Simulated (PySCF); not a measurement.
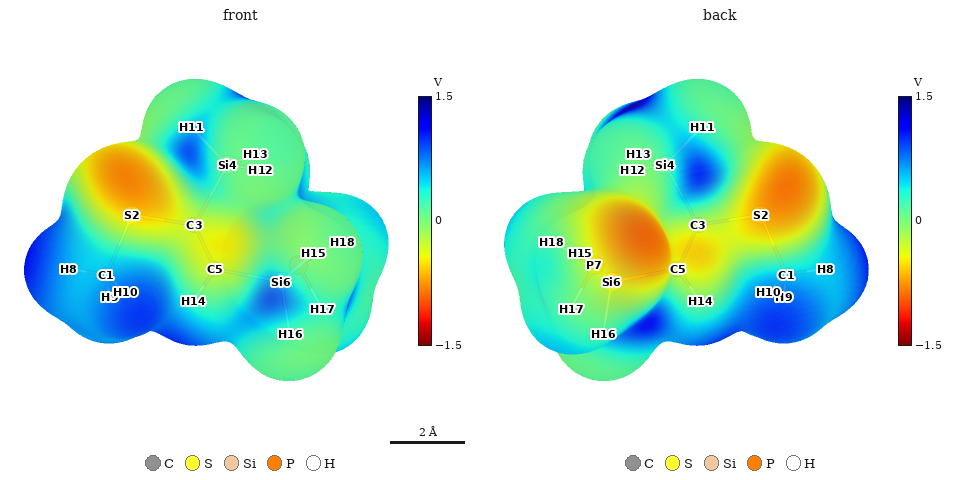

Figure. C3H11PSSi2. The electrostatic potential painted on the density surface at 0.002 e/bohr³, seen from the front and from behind; red is negative and blue positive.

Geometry: GFN2-xTB.

Method: CAM-B3LYP/def2-SVPD, SCF density, gas phase in PySCF.

Input file:

```
{"job": {"kind": "uv", "xc": "CAM-B3LYP", "basis": "def2-SVPD", "nstates": 8, "ntriplets": 3}, "charge": 0, "multiplicity": 1}
C     -2.965331    -1.434991     0.021608
S     -2.489210     0.161956    -0.705642
C     -0.804273     0.404296    -0.242555
Si    -0.181775     2.090067    -0.848942
C     -0.089285    -0.482187     0.454162
Si     1.694773    -0.264382     0.987478
P      3.036017    -0.383433    -0.821829
H     -4.010647    -1.571211    -0.236837
H     -2.369375    -2.233024    -0.411716
H     -2.848349    -1.399258     1.101203
H     -1.116016     2.587622    -1.855878
H      1.161583     1.911757    -1.403822
H     -0.154580     2.993583     0.305770
H     -0.547540    -1.414784     0.762125
H      1.908761     1.010914     1.684447
H      2.014289    -1.358156     1.917809
H      3.915799    -1.294556    -0.267977
H      3.836400     0.682102    -0.451062
```

Command:

```sh
OMP_NUM_THREADS=1 python probes_run.py task.json out
```

### Which sites attract a positive test charge, and which a negative one?

A positive charge is drawn to the negative regions and a negative charge to the positive ones. The most negative region (about −0.9 V, or −21 kcal/mol for a unit charge) lies over S2 and P7, the most positive (about +1.2 V, or +28 kcal/mol for a unit charge) over Si4.

Run time: the TDDFT CAM-B3LYP/def2-SVPD run behind this (18 atoms in its input) needed 2.4 min (wall time) on one thread of Arm Neoverse N1, with a peak memory of 1.1 GiB. The host was shared with other jobs, which can slow a run.
